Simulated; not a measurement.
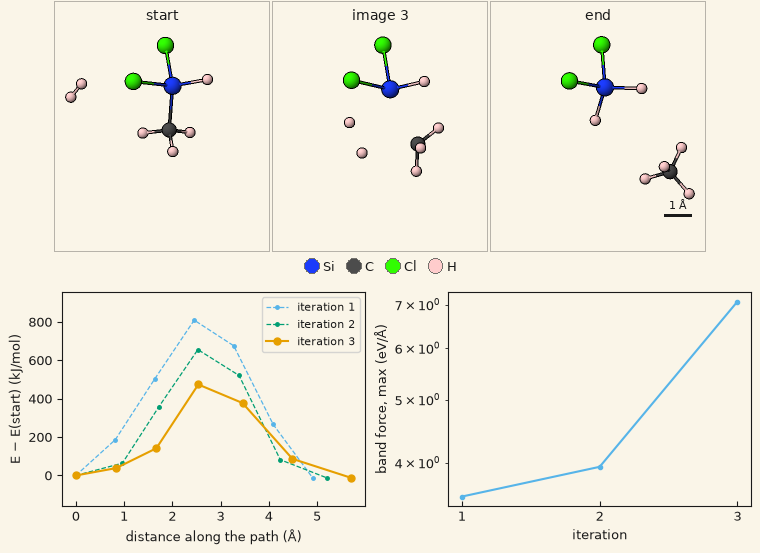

A search for the minimum-energy path of CH$_{6}$Cl$_{2}$Si, made up of CH4Cl2Si and H2 by the nudged elastic band. Images are numbered from 0 (start) to 6 (end). The plot follows the band through its iterations. Style: ball-and-stick. Shown at a tilt.

All numbers below come from RKS PBE0-D4/def2-SVP.

Input
```yaml
crystal:
  periodic: [false, false, false]
  atoms:
    - {symbol: Si, position_ang: [0.108122, 0.899711, -0.781622]}
    - {symbol: C, position_ang: [1.225658, -0.302785, 0.064215]}
    - {symbol: Cl, position_ang: [-1.279080, -0.110545, -1.902215]}
    - {symbol: Cl, position_ang: [-0.876192, 2.033516, 0.613323]}
    - {symbol: H, position_ang: [0.814288, 1.829367, -1.687027]}
    - {symbol: H, position_ang: [-2.131005, -1.633512, 1.733294]}
    - {symbol: H, position_ang: [-2.225406, -1.071855, 1.250599]}
    - {symbol: H, position_ang: [0.650209, -0.961296, 0.717623]}
    - {symbol: H, position_ang: [1.964191, 0.230800, 0.667130]}
    - {symbol: H, position_ang: [1.749114, -0.913303, -0.675318]}
basis:
  gaussian: {orbitals: def2-SVP}
hamiltonian: {xc: pbe0, dispersion: d4}
neb:
  images: 5
  climbing: true
  max_iterations: 3
  initial_path: idpp
  final_atoms:
    - {symbol: Si, position_ang: [-1.373849, 1.123167, -0.738855]}
    - {symbol: C, position_ang: [1.475622, -1.204814, 0.792012]}
    - {symbol: Cl, position_ang: [-2.421753, 0.724131, -2.444168]}
    - {symbol: Cl, position_ang: [-2.020385, 2.873951, 0.087056]}
    - {symbol: H, position_ang: [0.050872, 1.271413, -1.090485]}
    - {symbol: H, position_ang: [0.544669, -1.552936, 1.238711]}
    - {symbol: H, position_ang: [-1.618747, 0.034143, 0.225056]}
    - {symbol: H, position_ang: [2.304016, -1.803023, 1.170051]}
    - {symbol: H, position_ang: [1.637561, -0.158911, 1.052403]}
    - {symbol: H, position_ang: [1.421896, -1.307022, -0.291781]}
```

Command:
```bash
dft run in.yaml --threads 4 --pin off --events-out ev --progress --plain --max-ram 9574MiB
```

Judge this run.

The result isn't final. The band hadn't converged when the run stopped after 3 iterations. The largest component of the band force went from 3.5 to 7.1 eV/Å. The barrier read from it is provisional. The largest force component is 0.41 eV/Å at the start and 0.30 eV/Å at the end; unless such forces sit on atoms held in place, that end is no minimum, and the barrier measured from it can be far off. The settings are unsound (too few iterations), so the numbers of this run aren't to be trusted. The first iteration put the highest image at 809.5 kJ/mol. Forward barrier 474.2 kJ/mol, backward barrier 487.0 kJ/mol, with image 3 at the top; the reaction energy is −12.7 kJ/mol.

Limits of the set-up: the start holds two separate molecules, 2.9 Å apart at their closest, whose relative position is a soft coordinate.

The run took 8 s on 4 threads of AMD EPYC 9R45 96-Core, with other jobs on the host.
